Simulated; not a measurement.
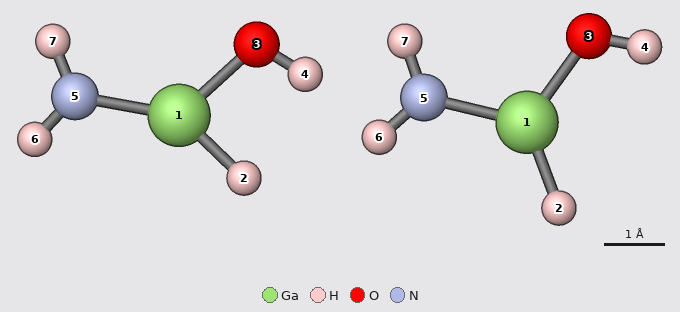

Two geometries of GaNH$_{4}$O, drawn at one scale. One is the start of a relaxation, the other its converged end. Style: ball-and-stick. Shown face on.

Computed with RKS B3LYP/def2-SVP. Settings: no spin polarisation; force threshold 0.03 eV/Å; at most 50 steps.

Which of the two is the end point?

The right one is the relaxed one. The run was meant to prepare an end point of a later path (reaction) calculation, from a guessed geometry; whether the relaxed structure still is that end point isn't judged here. The energy falls by 0.699 eV in 6 geometry steps. Largest force component: 1.5 eV/Å at the start, 0.024 eV/Å at the end. H2 moves most after the best rigid fit: 0.66 Å. By element the largest moves are H 0.66 Å, O 0.20 Å, Ga 0.18 Å, N 0.16 Å. Among the contacts that change: Ga1–O3 1.782 → 1.797 Å, Ga1–H2 1.547 → 1.559 Å, Ga1–N5 1.800 → 1.811 Å. Bond angles that change, for instance: H2–Ga1–O3 86.1° → 123.6°, H2–Ga1–N5 146.3° → 124.3°, O3–Ga1–N5 127.4° → 112.1°. Cost: 11 s on 2 threads of Arm Neoverse V2, with other jobs on the host, peak memory 0.15 GiB.
